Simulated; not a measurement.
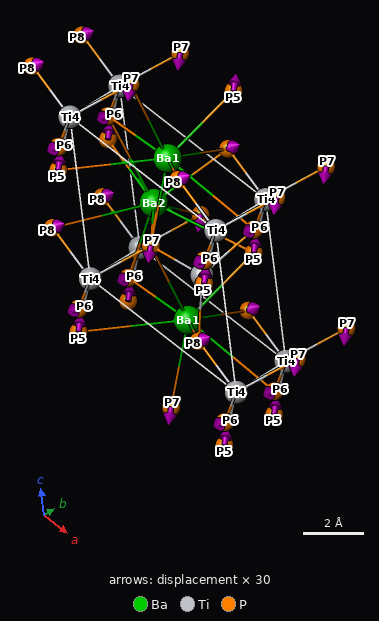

This is a relaxation of crystalline BaTiP₂ (built on the GaCuS2-122 type type). The starting structure is drawn; purple arrows show the displacements (the part carried along by the change of the cell is left out), magnified 30 times.

Style: ball-and-stick. Shown: the cell of the calculation, slightly off an axis.

Computed with DFT, r2SCAN+rVV10, plane waves, PAW. Set-up: plane-wave cutoff 500 eV; k-point mesh 6 × 6 × 6; occupations fermi dirac; smearing width 0.03 eV; no spin polarisation; cell and atoms relaxed; force threshold 0.01 eV/Å; at most 120 steps.

Describe the change and its energy.

The energy falls by 4.2 meV per atom in 3 accepted moves (4 points after the start). The largest force component goes from 0.03 to 0.0015 eV/Å. The pressure goes from 1.59 to 0.01 GPa. At 1 point the geometry stayed and the basis and grid were re-selected for the new cell (energy shift of 0.1 meV per atom at most each time). The largest moves relative to the cell, 0.023 Å, are those of P atoms. Ba and Ti stay in place. The drawn cell changes as follows: a = b = c 6.539 → 6.617 Å (+1.2 %), α 114.1° → 114.5°, β 114.1° → 114.5°, γ 100.6° → 99.9°; the volume changes by +3.3 %. Among the contacts that change: Ba–P 3.782 → 3.832 Å, Ba–P 3.172 → 3.216 Å, P–Ti 2.360 → 2.370 Å. The space group stays I-42d (No. 122). The run took 64 s on 4 threads of Arm Neoverse V2 (shared host), peak memory 1.3 GiB.
